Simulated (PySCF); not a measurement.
# doublet [SiF4]−: levels of theory compared

We compute a comparison of 6 runs (U-r2SCAN/6-311+G**, U-revPBE/6-311+G**, UB2PLYP/6-311+G**, UB3LYP/6-311+G**, UBHLYP/6-311+G**, UCAM-B3LYP/6-311+G**) of doublet [SiF4]−. 

The results are computed with PySCF 2.14.0.

## Step 1: Starting point

[SiF4]− has 5 atoms, charge -1, and is taken as a doublet. As SMILES of the parent species, `F[Si](F)(F)F`. The coordinates come from a PBE0-D4/def2-TZVP relaxation. That shape belongs to the parent species and isn't relaxed for this state.

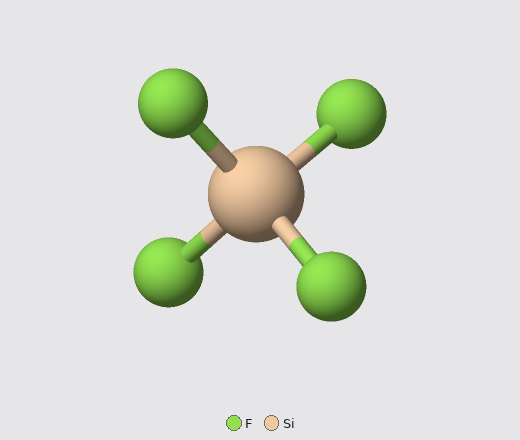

Viewed from a chosen angle; fluorine green, silicon light orange.

## Step 2: A single-point energy at U-r2SCAN/6-311+G(d,p) (run 1)

run.py

```python
from pyscf import gto, dft

mol = gto.M(
    atom='''
F        0.143200      -0.791930       1.338460
Si       0.000000       0.000000       0.000000
F       -1.047100       1.144420       0.181750
F       -0.477230      -0.967810      -1.129040
F        1.381130       0.615320      -0.391170
''',
    basis='6-311+g**',
    verbose=4,
    max_memory=1860,
    spin=1,
    charge=-1,
)

ks = dft.UKS(mol, xc='r2scan')
ks.grids.level = 5
ks.conv_tol = 1e-10
ks.kernel()
if not ks.converged:
    ks = ks.newton().run(ks.mo_coeff, ks.mo_occ)

energy = ks.e_tot
print('Final energy', energy)
```

Launch:

```bash
$ OMP_NUM_THREADS=1 python run.py
```

The log of the run:

```text
PySCF version 2.14.0

[... 57 lines left out ...]
WARN: HOMO -0.0506328472738744 >= LUMO -0.0506328472739028
[... 46 lines left out ...]
converged SCF energy = -689.03449759263  <S^2> = 0.75036747  2S+1 = 2.0003674
Final energy -689.03449759263
```

It took 1.7 min on 1 thread of Arm Neoverse V1, shared host; peak memory 0.7 GiB.

## Step 3: The energy at U-revPBE/6-311+G(d,p) (run 2)

calc.py

```python
from pyscf import gto, dft

molecule = gto.M(
    atom='''
F      0.270609    -1.496531     2.529323
Si     0.000000     0.000000     0.000000
F     -1.978732     2.162640     0.343458
F     -0.901834    -1.828896    -2.133576
F      2.609957     1.162786    -0.739204
''',
    unit='bohr',
    spin=1,
    max_memory=1860,
    verbose=4,
    basis='6-311+g**',
    charge=-1,
)

mf = dft.UKS(molecule, xc='revpbe')
mf.conv_tol = 1e-10
mf.grids.level = 5
mf.kernel()
if not mf.converged:
    mf = mf.newton().run(mf.mo_coeff, mf.mo_occ)

e_tot = mf.e_tot
print('E(%s) = %.9f' % ('REVPBE', e_tot))
```

Launch:

```bash
$ OMP_NUM_THREADS=1 python calc.py
```

The log of the run:

```text
PySCF version 2.14.0

[... 56 lines left out ...]
WARN: HOMO -0.0595313602475319 >= LUMO -0.0595313602475176
[... 46 lines left out ...]
converged SCF energy = -689.009046686762  <S^2> = 0.75021472  2S+1 = 2.0002147
E(REVPBE) = -689.009046687
```

It took 51 s on 1 thread of Arm Neoverse V1, shared host; peak memory 0.67 GiB.

Runs 3 to 5 aren't shown in full; the table further down has their settings and results.

## Step 4: The energy at UCAM-B3LYP/6-311+G(d,p) (run 6)

calc.py

```python
from pyscf import gto, dft

mol = gto.M(
    atom='''
F      0.270609    -1.496531     2.529323
Si     0.000000     0.000000     0.000000
F     -1.978732     2.162640     0.343458
F     -0.901834    -1.828896    -2.133576
F      2.609957     1.162786    -0.739204
''',
    spin=1,
    charge=-1,
    unit='bohr',
    basis='6-311+g**',
    max_memory=1860,
    verbose=3,
)

calc0 = dft.UKS(mol)
calc0.xc = 'cam-b3lyp'
calc0.grids.level = 5
calc0.conv_tol = 1e-10
calc0.kernel()
if not calc0.converged:
    calc0 = calc0.newton().run(calc0.mo_coeff, calc0.mo_occ)

e_final = calc0.e_tot
print('E = %.10f Eh' % e_final)
```

Launch:

```bash
$ OMP_NUM_THREADS=1 python calc.py
```

The log of the run:

```text
WARN: HOMO -0.0408316553670858 >= LUMO -0.0408316553671142

converged SCF energy = -689.14953461942  <S^2> = 0.75025161  2S+1 = 2.0002516
E = -689.1495346194 Eh
```

Wall time 55 s (1 thread of Arm Neoverse V1, shared host); peak memory 0.67 GiB.

## Step 5: All runs side by side

| run | level | frozen core orbitals | energy (Eh) | HOMO energy (eV) | LUMO energy (eV) | ⟨S²⟩ | wall time |
| --- | --- | --- | --- | --- | --- | --- | --- |
| 1 | U-r2SCAN/6-311+G** | – | -689.034498 | 2.44 | 3.15 | 0.750 | 1.7 min |
| 2 | U-revPBE/6-311+G** | – | -689.009047 | 2.53 | 2.88 | 0.750 | 51 s |
| 3 | UB2PLYP/6-311+G** | 9 | -688.839309 | 1.86 | 4.13 | 0.750 | 44 s |
| 4 | UB3LYP/6-311+G** | – | -689.243433 | 2.13 | 3.16 | 0.750 | 44 s |
| 5 | UBHLYP/6-311+G** | – | -689.077686 | 1.82 | 3.83 | 0.750 | 44 s |
| 6 | UCAM-B3LYP/6-311+G** | – | -689.149535 | 1.45 | 3.94 | 0.750 | 55 s |

## Step 6: Results

| quantity | value |
| --- | --- |
| run 6: total energy | -689.14953 Eh |
| run 6: HOMO energy (highest over α and β) | 1.45 eV |
| run 6: LUMO energy (lowest over α and β) | 3.94 eV |
| run 6: ⟨S²⟩ | 0.750 |

In words: Totals of different functionals can't be ranked against each other. In runs 1, 2, 3, 4, 5, 6 the HOMO lies above zero, so the outermost electron may be held by the basis alone. All runs together took 5.7 min, the longest 1.7 min.
